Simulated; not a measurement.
# SrAgH: a trial structure relaxed, part 2 of 3

Aim: relax SrAgH from this start, ZrSiTe type (P4/nmm, No. 129), and see where it ends.

DFT PBE, scalar-relativistic, plane waves, PAW. Earlier steps stand in the parts before.

### Step 4. Full relaxation

Input file input.yaml:

```yaml
crystal:
  lattice:
    - [3.8212214951, 0.0, 0.0]
    - [0.0, 3.8212214951, 0.0]
    - [0.0, 0.0, 8.818302718]
  atoms:
    - { symbol: Sr, position: [0.5, 0.0, 0.8128119847] }
    - { symbol: Sr, position: [0.0, 0.5, 0.1871880153] }
    - { symbol: Ag, position: [0.0, 0.0, 0.5] }
    - { symbol: Ag, position: [0.5, 0.5, 0.5] }
    - { symbol: H, position: [0.5, 0.0, 0.0973756646] }
    - { symbol: H, position: [0.0, 0.5, 0.9026243354] }
basis:
  ecutwfc: 420
kpoints:
  mp_grid: { grid: [10, 10, 4] }
hamiltonian:
  xc: pbe
scf:
  occupations: { method: gaussian, width: 0.1 }
output:
  forces: true
  stress: true
  eigenvalues: true
relax:
  adjacent_minimum: "off"
  f_tol: 0.01
  max_steps: 80
  cell: { stress_tol: 0.05 }
```

Started as:

```sh
> dft run input.yaml --threads 1 --pin off --max-ram 2560MiB --backend cpu --events-out ev --progress --plain --runs-dir out
```

Standard output:

```text
Warning: RAYON_NUM_THREADS=1 ignored (pool sized by the plan → 1); use --threads N
Engine: dft, aarch64-unknown-linux-gnu
Pseudopotentials: kind: paw
Pseudopotential: Sr, paw, valence charge 10, recommended cutoff 420 eV (normal), Sr.paw
Pseudopotential: Ag, paw, valence charge 19, recommended cutoff 420 eV (normal), Ag.paw
Pseudopotential: H, paw, valence charge 1, recommended cutoff 420 eV (normal), H.paw
Functional definition: PBE
  parameter kappa = 0.804
  parameter beta = 0.06672455060314922
  exchange = pbe_x(kappa = kappa, mu = beta*pi^2/3)
  correlation = pbe_c(beta = beta)
Crystal: 6 atoms, lattice volume = 128.763 Å³
Basis set: ecut = 420 eV, 2533 PW (Γ), exchange–correlation on 54×54×120 points (8 copies of the dense FFT grid, shifted against one another)
Bands: 36, of which v1, the nominal top of the filled ones, is band 30 counted from 1 (29 counted from 0)
Symmetry: 16 space group operations
Space group: P4/nmm (ITA 129), of the structure as read, at distance tolerance 5.0e-5 Å
k-points: 63 of 400
Non-local potential: Sr, projectors of the file, l = 0: 3, l = 1: 2, l = 2: 2
Non-local potential: Ag, projectors of the file, l = 0: 3, l = 1: 2, l = 2: 2, l = 3: 1
Non-local potential: H, projectors of the file, l = 0: 2, l = 1: 1
PAW form: soft (Blöchl's): semilocal exchange-correlation on the pseudo side does not see the compensation charge
PAW one-centre angular grid: Sr, 110 points (default); XC on 64 Gauss nodes
PAW one-centre angular grid: Ag, 590 points (default); XC on 64 Gauss nodes
PAW one-centre angular grid: H, 110 points (default); XC on 64 Gauss nodes
Initial density: superposition of atomic densities (neutral atoms: chi_scale 0, normalization atom), corrected by the library's trained network
Initial wavefunctions: pseudopotential atomic-orbital guess
Functional: x = pbe(κ = 0.804, μ = 0.2195149727645171), c = pbe(β = 0.06672455060314922)
SCF iter   1: F=—  HF=-22302.614272 eV  |F-HF|=—  |Δ(HF+E_count)|=         —  Δρ=3.12e-3  dr2=7.61e-2  ethr=1.77e-3  ⟨swp⟩=8.8  Hψ=11075  notcnv=0
preconditioner: auto → Kerker (q_TF=auto, 2.402 Å⁻¹)  [metal: Δε(μ)=0.072 eV  Ē_g=10.291 eV  σ=0.100 eV  W_gap=0.37  n_scr=30 (ndim 8)  ℏωp=20.7 eV  f_vac=0.000  D(μ)=2.13/eV (n_scr^D=8)]
SCF iter   2: F=—  HF=-22302.613457 eV  |F-HF|=—  |Δ(HF+E_count)|=   8.15e-4  Δρ=2.25e-3  dr2=4.41e-2  ethr=1.27e-4  ⟨swp⟩=1.1  Hψ=2780  notcnv=0
SCF iter   3: F=—  HF=-22302.608578 eV  |F-HF|=—  |Δ(HF+E_count)|=   4.88e-3  Δρ=1.13e-3  dr2=1.40e-2  ethr=7.35e-5  ⟨swp⟩=1.7  Hψ=2240  notcnv=0
SCF iter   4: F=—  HF=-22302.606903 eV  |F-HF|=—  |Δ(HF+E_count)|=   1.67e-3  Δρ=5.41e-4  dr2=2.55e-3  ethr=2.33e-5  ⟨swp⟩=1.8  Hψ=2270  notcnv=0
SCF iter   5: F=—  HF=-22302.606621 eV  |F-HF|=—  |Δ(HF+E_count)|=   2.82e-4  Δρ=5.22e-4  dr2=8.02e-4  ethr=4.25e-6  ⟨swp⟩=2.8  Hψ=3739  notcnv=0
SCF iter   6: F=—  HF=-22302.606473 eV  |F-HF|=—  |Δ(HF+E_count)|=   1.48e-4  Δρ=1.36e-4  dr2=4.01e-5  ethr=1.34e-6  ⟨swp⟩=2.0  Hψ=3069  notcnv=0
SCF iter   7: F=—  HF=-22302.606470 eV  |F-HF|=—  |Δ(HF+E_count)|=   2.92e-6  Δρ=4.95e-5  dr2=3.25e-6  ethr=6.69e-8  ⟨swp⟩=2.2  Hψ=3940  notcnv=0  defer=2
SCF iter   8: F=—  HF=-22302.606470 eV  |F-HF|=—  |Δ(HF+E_count)|=   2.54e-7  Δρ=1.68e-5  dr2=7.30e-7  ethr=5.42e-9  ⟨swp⟩=2.3  Hψ=3973  notcnv=0  defer=2
SCF iter   9: F=—  HF=-22302.606470 eV  |F-HF|=—  |Δ(HF+E_count)|=   4.81e-8  Δρ=6.71e-6  dr2=1.22e-7  ethr=1.22e-9  ⟨swp⟩=2.0  Hψ=2633  notcnv=0  defer=2
SCF iter  10: F=-22302.606470 eV  HF=-22302.606470 eV  |F-HF|=4.37e-10  |Δ(HF+E_count)|=   1.56e-8  Δρ=6.61e-7  dr2=6.56e-10  ethr=1.67e-10  ⟨swp⟩=10.4  Hψ=10147  notcnv=0
SCF 1 converged in 10 iterations: F = -22302.606470 eV  dr2 = 6.56e-10
relax step   1: F+E_penalty+E_count = -22302.60646998 eV  Δ(F+E_penalty+E_count) = +0.000e0 eV  max|allowed force component| = 2.348e-2 eV/Å  Δτ_max = 0.0000 Å  P = +0.050 GPa  Ω = 128.763 Å³  (10 SCF iters, dr2 threshold 1.00e-7 eV, accepted)
Crystal: 6 atoms, lattice volume = 130.311 Å³
Basis set: ecut = 420 eV, 2557 PW (Γ), exchange–correlation on 54×54×120 points (8 copies of the dense FFT grid, shifted against one another)
Initial density: handed on by an earlier stage of this run
Initial wavefunctions: those handed on with the density
iter 1 solved again at ethr=1.65e-5 eV; its pass at ethr=3.10e-3 eV (dr2=9.92e-3 eV) is discarded
SCF iter   1: F=—  HF=-22302.602495 eV  |F-HF|=—  |Δ(HF+E_count)|=         —  Δρ=2.40e-3  dr2=9.95e-3  ethr=1.65e-5  ⟨swp⟩=2.2  Hψ=12728  notcnv=0
preconditioner: auto → Kerker (q_TF=auto, 2.397 Å⁻¹)  [metal: Δε(μ)=0.026 eV  Ē_g=10.214 eV  σ=0.100 eV  W_gap=0.14  n_scr=30 (ndim 8)  ℏωp=20.6 eV  f_vac=0.000  D(μ)=2.11/eV (n_scr^D=8)]
SCF iter   2: F=—  HF=-22302.600506 eV  |F-HF|=—  |Δ(HF+E_count)|=   1.99e-3  Δρ=1.08e-3  dr2=3.04e-3  ethr=1.65e-5  ⟨swp⟩=2.0  Hψ=2984  notcnv=0
SCF iter   3: F=—  HF=-22302.600004 eV  |F-HF|=—  |Δ(HF+E_count)|=   5.02e-4  Δρ=4.97e-4  dr2=1.28e-3  ethr=5.06e-6  ⟨swp⟩=1.0  Hψ=2272  notcnv=0
SCF iter   4: F=—  HF=-22302.599735 eV  |F-HF|=—  |Δ(HF+E_count)|=   2.69e-4  Δρ=2.01e-4  dr2=2.70e-4  ethr=2.13e-6  ⟨swp⟩=2.0  Hψ=3236  notcnv=0
SCF iter   5: F=—  HF=-22302.599685 eV  |F-HF|=—  |Δ(HF+E_count)|=   5.04e-5  Δρ=1.14e-4  dr2=2.33e-5  ethr=4.50e-7  ⟨swp⟩=2.2  Hψ=3102  notcnv=0
SCF iter   6: F=—  HF=-22302.599682 eV  |F-HF|=—  |Δ(HF+E_count)|=   3.01e-6  Δρ=3.64e-5  dr2=2.46e-6  ethr=3.88e-8  ⟨swp⟩=2.0  Hψ=4008  notcnv=0
SCF iter   7: F=-22302.599682 eV  HF=-22302.599682 eV  |F-HF|=1.01e-8  |Δ(HF+E_count)|=   2.71e-8  Δρ=6.20e-6  dr2=7.10e-8  ethr=6.60e-10  ⟨swp⟩=4.7  Hψ=10449  notcnv=0
SCF 2 converged in 7 iterations: F = -22302.599682 eV  dr2 = 7.10e-8
relax step   2: F+E_penalty+E_count = -22302.59968159 eV  Δ(F+E_penalty+E_count) = +6.788e-3 eV  max|allowed force component| = 1.611e-1 eV/Å  Δτ_max = 0.0338 Å  P = -0.359 GPa  Ω = 130.311 Å³  energy of the carried Pulay correction = -4.497e-4 eV  (7 SCF iters, dr2 threshold 3.96e-7 eV, rejected (line search))
Crystal: 6 atoms, lattice volume = 128.627 Å³
Basis set: ecut = 420 eV, 2501 PW (Γ), exchange–correlation on 54×54×120 points (8 copies of the dense FFT grid, shifted against one another)
iter 1 solved again at ethr=1.52e-5 eV; its pass at ethr=3.10e-3 eV (dr2=9.10e-3 eV) is discarded
SCF iter   1: F=—  HF=-22302.609182 eV  |F-HF|=—  |Δ(HF+E_count)|=         —  Δρ=2.36e-3  dr2=9.19e-3  ethr=1.52e-5  ⟨swp⟩=2.1  Hψ=12312  notcnv=0
preconditioner: auto → Kerker (q_TF=auto, 2.403 Å⁻¹)  [metal: Δε(μ)=0.003 eV  Ē_g=10.243 eV  σ=0.100 eV  W_gap=0.02  n_scr=30 (ndim 8)  ℏωp=20.7 eV  f_vac=0.000  D(μ)=2.13/eV (n_scr^D=8)]
SCF iter   2: F=—  HF=-22302.607200 eV  |F-HF|=—  |Δ(HF+E_count)|=   1.98e-3  Δρ=9.48e-4  dr2=2.05e-3  ethr=1.52e-5  ⟨swp⟩=2.0  Hψ=3025  notcnv=0
SCF iter   3: F=—  HF=-22302.606862 eV  |F-HF|=—  |Δ(HF+E_count)|=   3.37e-4  Δρ=4.69e-4  dr2=9.90e-4  ethr=3.42e-6  ⟨swp⟩=1.3  Hψ=2682  notcnv=0
SCF iter   4: F=—  HF=-22302.606683 eV  |F-HF|=—  |Δ(HF+E_count)|=   1.79e-4  Δρ=1.81e-4  dr2=2.61e-4  ethr=1.65e-6  ⟨swp⟩=2.1  Hψ=3306  notcnv=0
SCF iter   5: F=—  HF=-22302.606643 eV  |F-HF|=—  |Δ(HF+E_count)|=   4.05e-5  Δρ=1.05e-4  dr2=2.36e-5  ethr=4.35e-7  ⟨swp⟩=2.3  Hψ=2977  notcnv=0
SCF iter   6: F=—  HF=-22302.606605 eV  |F-HF|=—  |Δ(HF+E_count)|=   3.81e-5  Δρ=3.08e-5  dr2=1.65e-6  ethr=3.93e-8  ⟨swp⟩=2.3  Hψ=3628  notcnv=0
SCF iter   7: F=—  HF=-22302.606610 eV  |F-HF|=—  |Δ(HF+E_count)|=   4.69e-6  Δρ=6.38e-6  dr2=1.04e-7  ethr=2.75e-9  ⟨swp⟩=2.0  Hψ=3112  notcnv=0
SCF iter   8: F=—  HF=-22302.606610 eV  |F-HF|=—  |Δ(HF+E_count)|=   2.19e-8  Δρ=2.34e-6  dr2=1.50e-8  ethr=1.73e-10  ⟨swp⟩=2.0  Hψ=3396  notcnv=0
SCF iter   9: F=—  HF=-22302.606610 eV  |F-HF|=—  |Δ(HF+E_count)|=   2.02e-9  Δρ=4.96e-7  dr2=4.89e-10  ethr=2.50e-11  ⟨swp⟩=2.0  Hψ=3119  notcnv=0
SCF iter  10: F=-22302.606610 eV  HF=-22302.606610 eV  |F-HF|=7.28e-12  |Δ(HF+E_count)|=  1.56e-10  Δρ=1.57e-7  dr2=4.00e-11  ethr=1.00e-12  ⟨swp⟩=4.3  Hψ=10262  notcnv=0
SCF 3 converged in 10 iterations: F = -22302.606610 eV  dr2 = 4.00e-11
relax step   3: F+E_penalty+E_count = -22302.60660955 eV  Δ(F+E_penalty+E_count) = -1.396e-4 eV  max|allowed force component| = 4.385e-2 eV/Å  Δτ_max = 0.0272 Å  P = +0.176 GPa  Ω = 128.627 Å³  energy of the carried Pulay correction = +3.960e-5 eV  (10 SCF iters, accepted)
Crystal: 6 atoms, lattice volume = 129.049 Å³
Basis set: ecut = 420 eV, 2509 PW (Γ), exchange–correlation on 54×54×120 points (8 copies of the dense FFT grid, shifted against one another)
iter 1 solved again at ethr=1.20e-6 eV; its pass at ethr=3.10e-3 eV (dr2=7.17e-4 eV) is discarded
SCF iter   1: F=—  HF=-22302.607975 eV  |F-HF|=—  |Δ(HF+E_count)|=         —  Δρ=7.15e-4  dr2=6.68e-4  ethr=1.20e-6  ⟨swp⟩=3.1  Hψ=12388  notcnv=0
preconditioner: auto → Kerker (q_TF=auto, 2.401 Å⁻¹)  [metal: Δε(μ)=0.005 eV  Ē_g=10.252 eV  σ=0.100 eV  W_gap=0.03  n_scr=30 (ndim 8)  ℏωp=20.7 eV  f_vac=0.000  D(μ)=2.16/eV (n_scr^D=8)]
SCF iter   2: F=—  HF=-22302.607861 eV  |F-HF|=—  |Δ(HF+E_count)|=   1.14e-4  Δρ=3.47e-4  dr2=1.33e-4  ethr=1.11e-6  ⟨swp⟩=2.0  Hψ=2998  notcnv=0
SCF iter   3: F=—  HF=-22302.607811 eV  |F-HF|=—  |Δ(HF+E_count)|=   4.98e-5  Δρ=1.48e-4  dr2=3.76e-5  ethr=2.22e-7  ⟨swp⟩=1.0  Hψ=2268  notcnv=0
SCF iter   4: F=—  HF=-22302.607807 eV  |F-HF|=—  |Δ(HF+E_count)|=   4.76e-6  Δρ=4.47e-5  dr2=7.88e-6  ethr=6.27e-8  ⟨swp⟩=2.1  Hψ=3168  notcnv=0
SCF iter   5: F=—  HF=-22302.607806 eV  |F-HF|=—  |Δ(HF+E_count)|=   1.48e-7  Δρ=2.05e-5  dr2=8.87e-7  ethr=1.31e-8  ⟨swp⟩=2.1  Hψ=3082  notcnv=0
SCF iter   6: F=-22302.607806 eV  HF=-22302.607806 eV  |F-HF|=1.08e-7  |Δ(HF+E_count)|=   1.37e-7  Δρ=7.16e-6  dr2=1.30e-7  ethr=2.79e-10  ⟨swp⟩=3.9  Hψ=10807  notcnv=0
SCF 4 converged in 6 iterations: F = -22302.607806 eV  dr2 = 1.30e-7
relax step   4: F+E_penalty+E_count = -22302.60780617 eV  Δ(F+E_penalty+E_count) = -1.197e-3 eV  max|allowed force component| = 6.871e-3 eV/Å  Δτ_max = 0.0144 Å  P = -0.007 GPa  Ω = 129.049 Å³  energy of the carried Pulay correction = -8.371e-5 eV  (6 SCF iters, dr2 threshold 1.67e-7 eV, accepted)
Initial wavefunctions: pseudopotential atomic-orbital guess (no wavefunctions were taken with the density)
iter 1 solved again at ethr=1.91e-6 eV; its pass at ethr=3.10e-3 eV (dr2=1.14e-3 eV) is discarded
SCF iter   1: F=—  HF=-22302.607916 eV  |F-HF|=—  |Δ(HF+E_count)|=         —  Δρ=2.46e-5  dr2=2.25e-7  ethr=1.91e-6  ⟨swp⟩=3.1  Hψ=16663  notcnv=0
eigensolver tolerance schedule: the retry pair's looser diagonalisation over-reported the residual by 5070.98 of it (diagonalisation noise at an unbounded share of the residual, at the tolerance the schedule requests for it); recorded, not acted on — ethr = c·dr2/N_el stays at c = 1.0e-1
preconditioner: auto → Kerker (q_TF=auto, 2.401 Å⁻¹)  [metal: Δε(μ)=0.004 eV  Ē_g=10.246 eV  σ=0.100 eV  W_gap=0.03  n_scr=30 (ndim 8)  ℏωp=20.7 eV  f_vac=0.000  D(μ)=2.16/eV (n_scr^D=8)]
SCF iter   2: F=—  HF=-22302.607893 eV  |F-HF|=—  |Δ(HF+E_count)|=   2.30e-5  Δρ=1.22e-5  dr2=5.01e-8  ethr=3.76e-10  ⟨swp⟩=3.4  Hψ=5450  notcnv=0
SCF iter   3: F=—  HF=-22302.607895 eV  |F-HF|=—  |Δ(HF+E_count)|=   1.81e-6  Δρ=3.69e-6  dr2=2.18e-8  ethr=8.36e-11  ⟨swp⟩=2.0  Hψ=2670  notcnv=0
SCF iter   4: F=—  HF=-22302.607895 eV  |F-HF|=—  |Δ(HF+E_count)|=   1.41e-7  Δρ=1.28e-6  dr2=7.89e-9  ethr=3.64e-11  ⟨swp⟩=2.0  Hψ=2666  notcnv=0
SCF iter   5: F=—  HF=-22302.607895 eV  |F-HF|=—  |Δ(HF+E_count)|=   8.69e-9  Δρ=9.64e-7  dr2=1.28e-9  ethr=1.32e-11  ⟨swp⟩=2.0  Hψ=2615  notcnv=0
SCF iter   6: F=—  HF=-22302.607895 eV  |F-HF|=—  |Δ(HF+E_count)|=   2.38e-9  Δρ=2.78e-7  dr2=1.52e-10  ethr=2.14e-12  ⟨swp⟩=2.3  Hψ=3588  notcnv=0
SCF iter   7: F=-22302.607895 eV  HF=-22302.607895 eV  |F-HF|=0.00e0  |Δ(HF+E_count)|=  5.82e-11  Δρ=5.24e-8  dr2=3.50e-12  ethr=1.00e-12  ⟨swp⟩=5.7  Hψ=8488  notcnv=0
SCF 5 converged in 7 iterations: F = -22302.607895 eV  dr2 = 3.50e-12
relax step   5: F+E_penalty+E_count = -22302.60789522 eV  Δ(F+E_penalty+E_count) = -8.904e-5 eV  max|allowed force component| = 6.994e-3 eV/Å  Δτ_max = 0.0000 Å  P = -0.006 GPa  Ω = 129.049 Å³  stress off target by 2.06e-2 GPa  SCF on the basis re-selected at this cell (its energy is not comparable with the rows above)  (7 SCF iters)
basis re-selected at this cell: Δ(F+E_penalty+E_count) = -8.904e-5 eV, ΔP = +0.000 GPa vs the last step (what re-selecting the basis moved, of the pressure what is left beyond the Pulay correction that the steps carried, after the strain that the cell walked since its last selection, with what the two solves' SCF thresholds leave and, on support functions, any second-order correction that the steps lacked; it is no measure of the basis error at this ecutwfc). This SCF's stress stands 2.06e-2 GPa from its target on what of the cell is left free (relax.cell.stress_tol is 5.00e-2 GPa) and its largest allowed force component is 6.99e-3 eV/Å (relax.f_tol is 1.00e-2 eV/Å): within both
SCF converged after 7 iterations
Free energy (F): -22302.607895 eV
Harris-Foulkes:  -22302.607895 eV  (|F-HF|=0.00e0)
Internal energy: -22302.597094 eV  (E = F + TS)
E sigma→0 (E₀):  -22302.602494 eV
Entropy (-TS):   -0.010802 eV (-1.800 meV/atom)
Fermi energy:    9.270183 eV
--- Per-component energies (eV) ---
  E_band       = -960.900872
  E_kinetic    = 1568.905705
  E_local      = -11319.324369  (includes V_loc(G=0)·N_el)
  E_nonlocal   = 564.627143
  E_hartree    = 4972.530759
  E_xc         = -733.576313
  E_vxc        = -816.002982  (∫ρ·V_xc dr)
  E_paw        = -13193.092452  (= ΣΔE_a)
  E_vpaw       = -904.166348  (= ΣTr[D̂ρ^β])
  E_aug_tail   = -0.001581  (compensation charges beyond the density's cutoff)
  E_ewald      = -4162.665985
  E_smearing   = -0.010802  (= −TS)
  E_closure    = -0.000000  (closes the sum)
  Σ components = -22302.607895   (vs F -22302.607895, Δ=0.00e0)
--- Forces (eV/Å), atoms counted from 1 ---
  atom   1  Sr    -0.00000000     0.00000000    -0.00699446
  atom   2  Sr     0.00000000     0.00000000     0.00699446
  atom   3  Ag     0.00000000     0.00000000    -0.00000000
  atom   4  Ag     0.00000000     0.00000000     0.00000000
  atom   5  H     -0.00000000     0.00000000     0.00434132
  atom   6  H      0.00000000     0.00000000    -0.00434132
  max |Σ_I F_I| component: 1.47e-17 eV/Å
--- Stress (GPa, compression-positive) ---
       -0.019630       0.000000       0.000000
        0.000000      -0.019630       0.000000
        0.000000       0.000000       0.020592
  P = ⅓ Tr σ = -0.0062 GPa (-0.062 kbar)
--- Band table (eV; the first three rows and the last of 63) ---
  k-point 0: bands = ["-82.8782", "-82.8479", "-46.4005", "-46.4005", "-46.3795", "-46.3459", "-46.2333", "-46.2333", "-27.0747", "-27.0641", "-9.0962", "-8.9976", "-8.9976", "-8.9712", "-8.9712", "-8.9482", "2.8643", "3.1233", "3.1986", "3.4511", "4.2506", "4.2506", "5.1130", "5.1992", "5.2905", "5.5627", "5.5627", "6.2122", "7.0250", "8.5629", "10.1902", "10.5612", "10.8298", "12.1688", "12.1688", "13.9902"]
  k-point 1: bands = ["-82.8782", "-82.8479", "-46.4005", "-46.4005", "-46.3795", "-46.3459", "-46.2333", "-46.2333", "-27.0747", "-27.0642", "-9.0924", "-8.9979", "-8.9979", "-8.9709", "-8.9709", "-8.9522", "2.9334", "3.1233", "3.1994", "3.4810", "4.2502", "4.2502", "4.5958", "5.2915", "5.5628", "5.5628", "5.5748", "6.2122", "7.0250", "8.6567", "10.0768", "10.6948", "11.0424", "12.3206", "12.3206", "13.4737"]
  k-point 2: bands = ["-82.8782", "-82.8479", "-46.4005", "-46.4005", "-46.3795", "-46.3459", "-46.2333", "-46.2333", "-27.0746", "-27.0643", "-9.0884", "-8.9982", "-8.9982", "-8.9706", "-8.9706", "-8.9565", "3.0098", "3.1233", "3.1993", "3.5400", "4.2497", "4.2497", "4.2806", "5.2926", "5.5630", "5.5630", "5.7120", "6.2122", "7.0250", "8.7507", "9.9992", "10.7928", "11.3655", "12.7408", "12.7408", "12.7916"]
  k-point 62: bands = ["-82.8630", "-82.8630", "-46.4191", "-46.4191", "-46.3624", "-46.3624", "-46.2185", "-46.2185", "-27.0280", "-27.0280", "-9.2781", "-9.2781", "-9.2325", "-9.2325", "-8.9454", "-8.9454", "3.5846", "3.5846", "3.7732", "3.7732", "5.1120", "5.1120", "5.2061", "5.2061", "5.3451", "5.3451", "5.7162", "5.7162", "9.1280", "9.1280", "9.7264", "9.7264", "10.5631", "10.5631", "11.6127", "11.6127"]
--- Relaxed structure (4 steps of the walk, 3 accepted, 1 SCFs on fresh bases) ---
  F+E_penalty+E_count = -22302.60789522 eV   max|allowed force component| = 6.994e-3 eV/Å   (the final SCF, on the basis selected at the relaxed cell)
  cell:  # Å, volume = 129.0494 Å³
    - [3.81463879617979, -7.28701325557406e-35, 0.0]
    - [-7.28701325557406e-35, 3.81463879617979, 0.0]
    - [0.0, 0.0, 8.86847625800075]
  atoms:
    - { symbol: Sr, position: [0.5, -1.8375327360415274e-36, 0.8134020323069152] }
    - { symbol: Sr, position: [-3.950695382489283e-35, 0.5, 0.18659796769308473] }
    - { symbol: Ag, position: [4.869461750510045e-35, 4.462579501815136e-36, 0.5] }
    - { symbol: Ag, position: [0.5, 0.5, 0.5] }
    - { symbol: H, position: [0.5, -3.4125607955056926e-36, 0.09593065292892984] }
    - { symbol: H, position: [-1.036893472480576e-35, 0.5, 0.9040693470710702] }
```

Run time: 2.6 min. Hardware: 1 thread of Arm Neoverse N1, shared host; peak memory 0.51 GiB.

Relaxation path:

```
step  E - E(step 1) (eV/cell)  largest force component (eV/Å)  pressure (GPa)  volume (Å³)
   1                   0.0000                          0.0235            0.05       128.76
   2                   0.0068                          0.1611           -0.36       130.31
   3                  -0.0001                          0.0438            0.18       128.63
   4                  -0.0013                          0.0069           -0.01       129.05
   5                  -0.0014                          0.0070           -0.01       129.05
```

Step 1 is the start. Step 5 repeats the geometry before it on a plane-wave basis chosen anew for that cell, so its energy need not be comparable with the rows above. Step 2 was tried and not accepted.

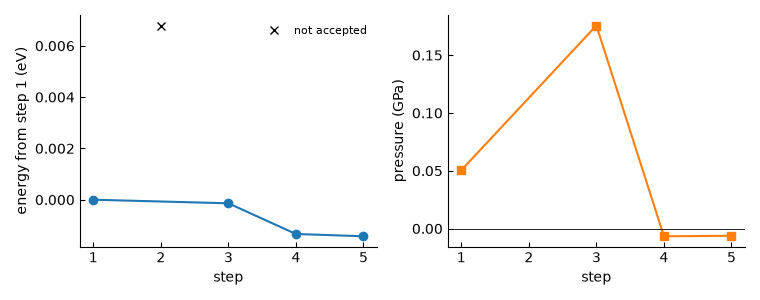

Energy and pressure along the relaxation.

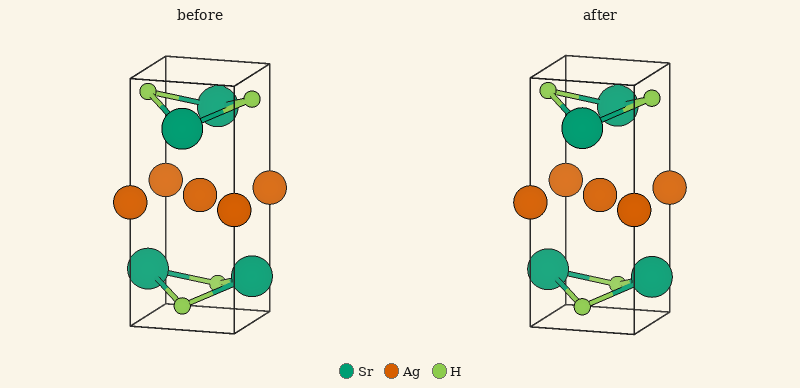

Before and after, at one scale. The change is too small to see at this scale.

|  | before | after | change |
| --- | --- | --- | --- |
| a (Å) | 3.821 | 3.815 | -0.2 % |
| b (Å) | 3.821 | 3.815 | -0.2 % |
| c (Å) | 8.818 | 8.868 | +0.6 % |
| volume (Å³/atom) | 21.46 | 21.51 | +0.2 % |
| shortest distance (Å) | 2.509 | 2.506 | -0.2 % |
| space group (0.01 Å) | P4/nmm | P4/nmm | same |

Forces and stress were held to the start's 16 operations: a distortion of lower symmetry was not tested.

(Part 2 of 3 ends here.)
